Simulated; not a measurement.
For Bk⁺ in [Rn] 5f9 7s1, the spin moment of the 5f shell is fixed at a series of values. The calculation used the in-house radial solver at this level: scalar-relativistic Kohn-Sham, PBEsol, spin-polarised, spherical densities, finite nucleus. Wanted, and plotted below: the energy and the exchange splitting.

The energy falls with the moment, to −3.36 eV at M = 5 μB, the largest moment run, in line with Hund's first rule (at fractional spins the functional's fractional-spin error adds to the fall). A fit E = −I M²/4 gives an exchange integral I of about 0.54 eV, and the exchange splitting grows nearly in proportion to M, to 2.69 eV (0.54 eV per μB).

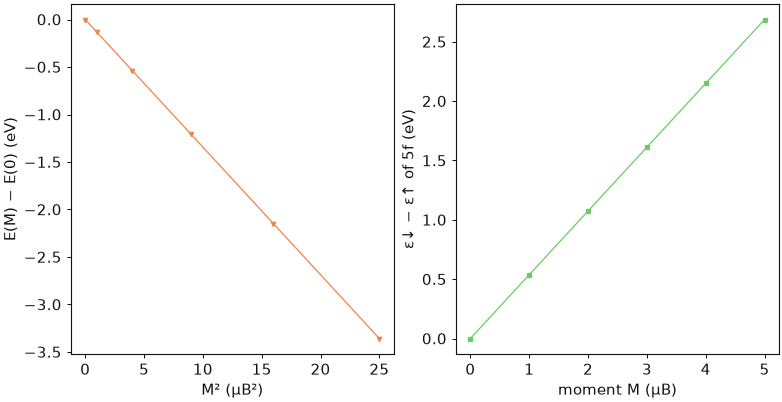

Timing: 6 timed runs behind this took 0.38 to 0.41 s of wall time each (median 0.39 s), on one thread (processor not recorded).
